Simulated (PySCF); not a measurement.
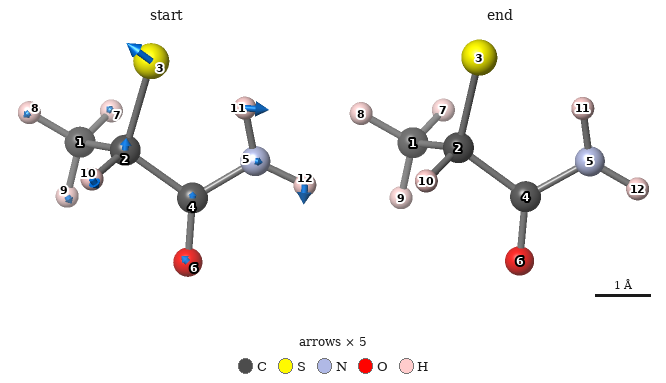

The structure of C₃H₆NOS (charge −1) before (left) and after (right) a relaxation, at one scale. The blue arrows give the displacements, 5 times their true length.

The picture is a ball-and-stick view, seen at a tilt.

The start comes from GFN2-xTB.

These are results of PBE0-D3(BJ)/def2-SVP geometry optimisation, gas phase in PySCF 2.14.0, density-fitted response routines, not measurements. 

### What changed between the two?

S3 moves most after the best rigid fit: 0.12 Å. Largest moves by element: S 0.12 Å, H 0.09 Å, C 0.05 Å, O 0.03 Å, N 0.03 Å. Some distances before and after: S3–H11 1.953 → 2.147 Å, C1–H7 1.090 → 1.102 Å, C2–C4 1.529 → 1.540 Å, N5–H11 1.054 → 1.043 Å. Bond angles that change, for instance: C4–C2–H10 107.5° → 103.1°, S3–C2–C4 111.6° → 115.4°, C4–N5–H12 122.6° → 120.0°. Over 6 geometry steps the energy falls by 2.20 kcal/mol. The largest force component goes from 0.73 to 0.016 eV/Å.

Limits of the set-up: the basis has no diffuse functions, which an anion needs.

Cost: the PBE0-D3(BJ)/def2-SVP geometry optimisation behind this (12 atoms in its input) took 40 s of wall time on one thread (processor not recorded).
